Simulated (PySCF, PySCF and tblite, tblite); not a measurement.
# C6H7BF2Se: a path driven as rotation about a bond, and NMR exchange

How fast is rotation about a bond in C6H7BF2Se (`C[Se]C1=C(B(F)F)CC=C1`), and when do the exchanging lines merge?

Programs: PySCF 2.14.0 with density-fitted response routines of our own, and tblite 0.8.0. All values are computed, except where a source is named. Atoms count from 0 throughout.

## 1. The starting structure

17 atoms, charge 0, multiplicity 1; geometry from: force field or distance geometry start.

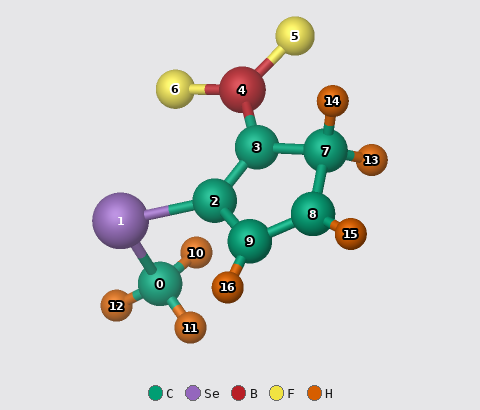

The starting geometry (carbon teal, selenium purple, boron red, fluorine yellow, hydrogen orange), atoms numbered.

## 2. GFN2-xTB relaxation, start minimum

The job: settings as JSON, then the geometry in Å.

```
{"job": {"xc": "GFN2-xTB", "basis": "xTB", "kind": "relax"}, "charge": 0, "multiplicity": 1}
C      2.652300     0.687300    -0.155600
Se     1.386200     1.009200    -1.620300
C      0.047600    -0.056800    -0.736200
C     -0.884900     0.376900     0.112100
B     -1.091100     1.838300     0.641400
F     -2.151800     2.123600     1.574500
F     -0.237800     2.920500     0.181500
C     -1.728800    -0.774800     0.565700
C     -1.121400    -1.912800    -0.200600
C     -0.121000    -1.482400    -0.935100
H      2.222000     1.084500     0.791900
H      2.830000    -0.401500    -0.049700
H      3.594000     1.209700    -0.366100
H     -1.636100    -0.950700     1.652300
H     -2.797300    -0.621500     0.263900
H     -1.460900    -2.937500    -0.149800
H      0.491900    -2.100100    -1.579800
```

Launch:

```console
> OMP_NUM_THREADS=1 python ens_run.py task.json out
```

The driver reads the study from task.json and runs its stages one after another.

The log of the run:

```text
step      E/eV     max force
  0    -825.04288    3.546
  1    -825.44951    2.370
  2    -825.62335    1.828
  3    -825.67990    0.817
  4    -825.70833    0.421
  5    -825.71751    0.368
  6    -825.72258    0.158
  7    -825.72483    0.135
  8    -825.72673    0.131
  9    -825.72816    0.101
 10    -825.72914    0.071
 11    -825.72970    0.067
 12    -825.73021    0.080
 13    -825.73085    0.084
 14    -825.73156    0.063
 15    -825.73216    0.058
 16    -825.73260    0.058
 17    -825.73298    0.069
 18    -825.73334    0.065
 19    -825.73366    0.046
 20    -825.73397    0.047
 21    -825.73429    0.049
 22    -825.73462    0.047
 23    -825.73487    0.043
 24    -825.73505    0.032
 25    -825.73522    0.036
 26    -825.73548    0.049
 27    -825.73590    0.073
 28    -825.73647    0.106
 29    -825.73710    0.109
 30    -825.73772    0.074
 31    -825.73831    0.062
 32    -825.73884    0.053
 33    -825.73937    0.082
 34    -825.73987    0.084
 35    -825.74030    0.057
 36    -825.74065    0.051
 37    -825.74094    0.052
 38    -825.74125    0.041
 39    -825.74167    0.055
 40    -825.74220    0.072
 41    -825.74277    0.064
 42    -825.74332    0.063
 43    -825.74384    0.068
 44    -825.74441    0.062
 45    -825.74500    0.058
 46    -825.74548    0.052
 47    -825.74588    0.055
 48    -825.74635    0.067
 49    -825.74714    0.074
 50    -825.74843    0.109
 51    -825.75006    0.101
 52    -825.75082    0.173
 53    -825.75352    0.118
 54    -825.75576    0.116
 55    -825.75878    0.177
 56    -825.76183    0.141
 57    -825.76512    0.136
 58    -825.76792    0.111
 59    -825.76936    0.107
 60    -825.77056    0.100
 61    -825.77141    0.085
 62    -825.77267    0.083
 63    -825.77444    0.108
 64    -825.77621    0.109
 65    -825.77831    0.129
 66    -825.78091    0.128
 67    -825.78352    0.114
 68    -825.78523    0.113
 69    -825.78630    0.092
 70    -825.78728    0.073
 71    -825.78841    0.092
 72    -825.78979    0.105
 73    -825.79127    0.112
 74    -825.79287    0.116
 75    -825.79513    0.139
 76    -825.79830    0.150
 77    -825.80021    0.210
 78    -825.80354    0.113
 79    -825.80505    0.096
 80    -825.80669    0.104
 81    -825.80811    0.125
 82    -825.81141    0.140
 83    -825.81371    0.094
 84    -825.81533    0.132
 85    -825.81699    0.099
 86    -825.81819    0.078
 87    -825.81933    0.076
 88    -825.81972    0.044
 89    -825.82005    0.036
 90    -825.82029    0.033
 91    -825.82046    0.037
 92    -825.82070    0.035
 93    -825.82103    0.046
 94    -825.82154    0.056
 95    -825.82232    0.077
 96    -825.82349    0.103
 97    -825.82493    0.098
 98    -825.82647    0.105
 99    -825.82791    0.108
100    -825.82944    0.113
101    -825.83073    0.085
102    -825.83208    0.081
103    -825.83290    0.076
104    -825.83353    0.103
105    -825.83414    0.058
106    -825.83475    0.097
107    -825.83548    0.068
108    -825.83622    0.072
109    -825.83681    0.060
110    -825.83756    0.071
111    -825.83863    0.108
112    -825.83971    0.152
113    -825.84175    0.115
114    -825.84345    0.077
115    -825.84485    0.085
116    -825.84548    0.067
117    -825.84630    0.101
118    -825.84720    0.072
119    -825.84789    0.068
120    -825.84880    0.065
121    -825.84933    0.063
122    -825.84972    0.060
123    -825.85002    0.050
124    -825.85035    0.039
125    -825.85074    0.034
126    -825.85111    0.035
127    -825.85154    0.046
128    -825.85196    0.054
129    -825.85238    0.038
130    -825.85274    0.037
131    -825.85310    0.040
132    -825.85347    0.051
133    -825.85376    0.041
134    -825.85391    0.023
135    -825.85401    0.020
136    -825.85409    0.021
137    -825.85416    0.016
138    -825.85421    0.015
139    -825.85425    0.017
140    -825.85427    0.014
141    -825.85429    0.015
142    -825.85431    0.012
143    -825.85433    0.013
144    -825.85436    0.013
145    -825.85438    0.015
146    -825.85441    0.012
147    -825.85442    0.008
148    -825.85444    0.009
149    -825.85446    0.010
150    -825.85448    0.010
151    -825.85449    0.010
152    -825.85451    0.011
153    -825.85453    0.009
154    -825.85454    0.009
155    -825.85455    0.010
156    -825.85457    0.009
157    -825.85458    0.009
158    -825.85460    0.008
159    -825.85461    0.008
160    -825.85461    0.008
161    -825.85462    0.007
162    -825.85464    0.009
163    -825.85466    0.012
164    -825.85469    0.015
165    -825.85472    0.017
166    -825.85476    0.014
167    -825.85481    0.017
168    -825.85486    0.025
169    -825.85492    0.027
170    -825.85499    0.018
171    -825.85503    0.017
172    -825.85507    0.014
173    -825.85509    0.009
174    -825.85510    0.008
175    -825.85512    0.009
176    -825.85513    0.007
177    -825.85514    0.006
178    -825.85514    0.006
179    -825.85515    0.007
180    -825.85515    0.006
181    -825.85516    0.004
182    -825.85516    0.003
183    -825.85516    0.002
```

Run time: 1.2 s. Hardware: 1 thread of Arm Neoverse V2, shared host.

The energy fell by 0.812 eV, and the atoms moved 0.80 Å (root mean square).

## 3. Relaxed scan, rotation

The job: settings as JSON, then the geometry in Å.

```
{"job": {"xc": "GFN2-xTB", "basis": "xTB", "coordinate": [["t", [5, 4, 3, 2], 0.25], ["t", [5, 4, 3, 7], 0.25], ["t", [6, 4, 3, 2], 0.25], ["t", [6, 4, 3, 7], 0.25]], "kind": "drive"}, "charge": 0, "multiplicity": 1}
C      2.614107     1.292931    -0.181853
Se     1.875730    -0.040129    -1.394093
C      0.202025    -0.486771    -0.659635
C     -0.626222     0.121336     0.249426
B     -0.642318     1.485703     0.924340
F     -1.554530     1.766666     1.852103
F      0.138937     2.522556     0.647088
C     -1.787698    -0.819804     0.480370
C     -1.513715    -1.962934    -0.425637
C     -0.363410    -1.754071    -1.076703
H      2.230218     2.278613    -0.421724
H      2.355701     1.020234     0.837117
H      3.692357     1.266833    -0.318352
H     -1.835886    -1.130791     1.526712
H     -2.741481    -0.336922     0.256665
H     -2.164849    -2.813587    -0.510162
H      0.114035    -2.397832    -1.795570
```

The log of the run:

```text
point  coordinate     E/eV
  0    -66.200     -825.84124
  1    -51.400     -825.80290
  2    -36.500     -825.74992
  3    -21.400     -825.69683
  4     -6.100     -825.66057
  5      9.300     -825.66998
  6     24.500     -825.71027
  7     39.500     -825.76209
  8     54.400     -825.81000
  9     69.200     -825.84218
 10     84.000     -825.85220
 11     98.900     -825.84034
```

It took 2.4 s on 1 thread of Arm Neoverse V2, shared host.

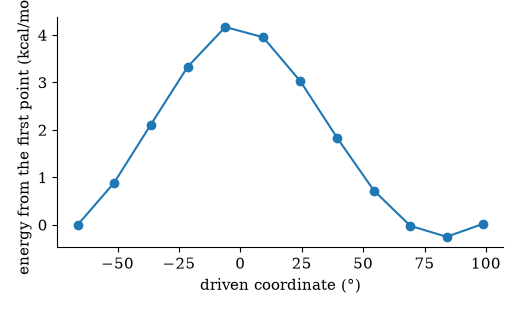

Energy along the scan.

## 4. Nudged elastic band, leg 1

The job, as its differences from that of step 3:

```diff
@@ -1,2 +1,2 @@
-{"job": {"xc": "GFN2-xTB", "basis": "xTB", "coordinate": [["t", [5, 4, 3, 2], 0.25], ["t", [5, 4, 3, 7], 0.25], ["t", [6, 4, 3, 2], 0.25], ["t", [6, 4, 3, 7], 0.25]], "kind": "drive"}, "charge": 0, "multiplicity": 1}
+{"job": {"xc": "GFN2-xTB", "basis": "xTB", "kind": "neb"}, "charge": 0, "multiplicity": 1}
 C      2.614107     1.292931    -0.181853
```

The log of the run:

```text
image   E - E0 / eV
  0       0.0000
  1       0.0568
  2       0.1613
  3       0.1886
  4       0.0949
  5       0.0151
  6       0.0000
```

Wall time 1.1 s (1 thread of Arm Neoverse V2, shared host); peak memory 0.19 GiB.

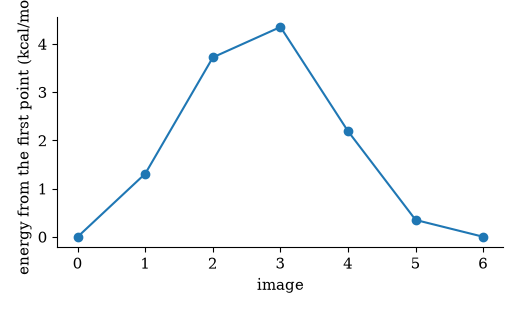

Energy along the band.

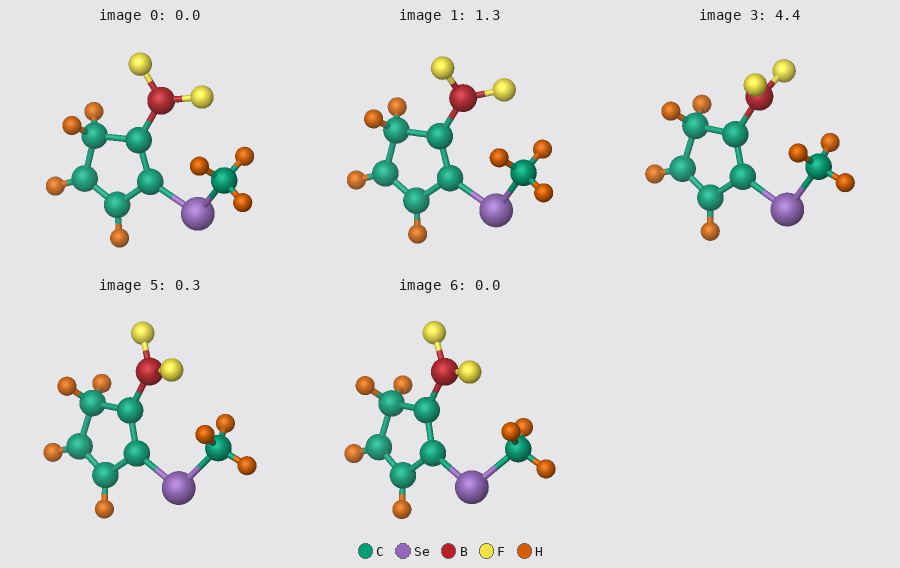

Images along the band, with energies in kcal/mol.

## 5. Saddle search, leg 1

The job: settings as JSON, then the geometry in Å.

```
{"job": {"xc": "GFN2-xTB", "basis": "xTB", "kind": "saddle"}, "charge": 0, "multiplicity": 1}
C      2.460857     1.328511    -0.095190
Se     2.093414    -0.318437    -1.063512
C      0.312039    -0.666346    -0.531867
C     -0.537480     0.056648     0.240191
B     -0.413262     1.423426     0.963795
F      0.116887     1.587946     2.164032
F     -0.923883     2.538901     0.471016
C     -1.847341    -0.700761     0.293470
C     -1.587596    -1.913567    -0.532094
C     -0.340035    -1.875817    -1.006118
H      1.772297     2.105221    -0.421208
H      2.368764     1.151239     0.972599
H      3.481740     1.614298    -0.333896
H     -2.117118    -0.957057     1.320675
H     -2.663322    -0.100814    -0.115368
H     -2.325108    -2.679543    -0.686057
H      0.149146    -2.593850    -1.640468
```

The log of the run:

```text
step      E/eV     max force
  0    -825.66652   0.0581
  1    -825.66400   0.1021
  2    -825.65907   0.2993
  3    -825.66270   0.0620
  4    -825.66086   0.0954
  5    -825.66049   0.0635
  6    -825.66073   0.0033
lowest wavenumbers (cm-1): -73.8 33.9 97.1 106.2 163.7 166.3
```

Run time: 3.8 s. Hardware: 1 thread of Arm Neoverse V2, shared host; peak memory 0.19 GiB.

Point group Cs; 1 imaginary mode, 74i cm⁻¹, carried by F6, F5. Steps downhill from it reached both ends.

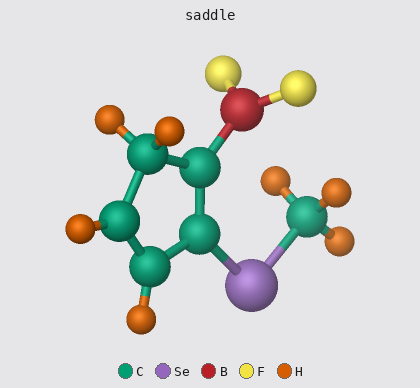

The saddle point.

(Continued in part 2 of 2.)
